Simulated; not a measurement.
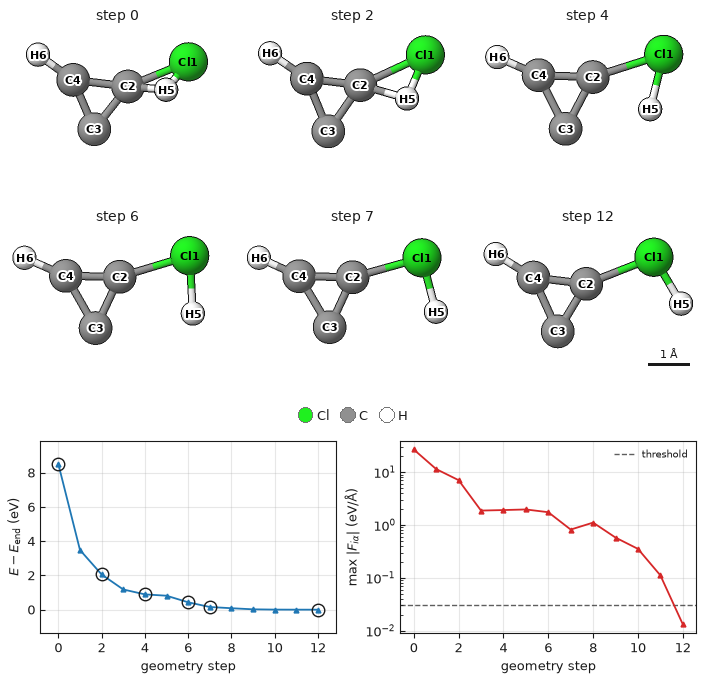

Frames of a relaxation of C3H2Cl (charge +1), marked on the history of the run. The picture is a ball-and-stick view, seen at a tilt.



All numbers below come from RKS PBE-D4/def2-SVP. Settings: force threshold 0.03 eV/Å; at most 250 steps.

### What happens along the run?

Over 12 geometry steps the energy falls by 8.506 eV. Largest force component: 27 eV/Å at the start, 0.013 eV/Å at the end. The largest move after the best rigid fit is that of H5, 1.18 Å. By element the largest moves are H 1.18 Å, C 0.32 Å, Cl 0.28 Å. Near-neighbour distances that change, for instance: C2–H5 1.060 → 2.404 Å, Cl1–H5 0.948 → 1.336 Å, Cl1–C2 1.622 → 1.816 Å, C3–C4 1.354 → 1.469 Å. Bonds break, among them: C2–H5 (1.06 → 2.40 Å). Among the angles between lasting bonds that change: C2–Cl1–H5 38.5° → 98.3°, Cl1–C2–C3 150.3° → 142.9°, C3–C2–C4 59.4° → 65.5°. Among other motions, torsion angles change about Cl1–C2 by about 55°. From step 0 to 2: H5 moves most (0.26 Å), energy −6.450 eV. From step 2 to 4: H5 moves most (0.36 Å), energy −1.162 eV. From step 4 to 6: H5 moves most (0.33 Å), energy −0.461 eV. From step 6 to 7: H5 moves most (0.20 Å), energy −0.276 eV. From step 7 to 12: H5 moves most (0.29 Å), energy −0.156 eV.

```tsv
step	E − E(0), eV	largest force component, eV/Å
0	0.0000	26.8946
1	-5.0207	11.4500
2	-6.4498	7.0669
3	-7.3259	1.8771
4	-7.6122	1.9202
5	-7.6903	1.9713
6	-8.0737	1.7490
7	-8.3496	0.8204
8	-8.4204	1.1114
9	-8.4851	0.5788
10	-8.5014	0.3536
11	-8.5050	0.1116
12	-8.5055	0.0133
```

Run time: a run of the calculation behind this (6 atoms in its input) took 11 s of wall time on 2 threads of Arm Neoverse V2. The command was `dft run in.yaml --threads 2 --pin off --events-out ev --progress --plain --max-ram 4352MiB`. The host was shared, and the program was a development build.
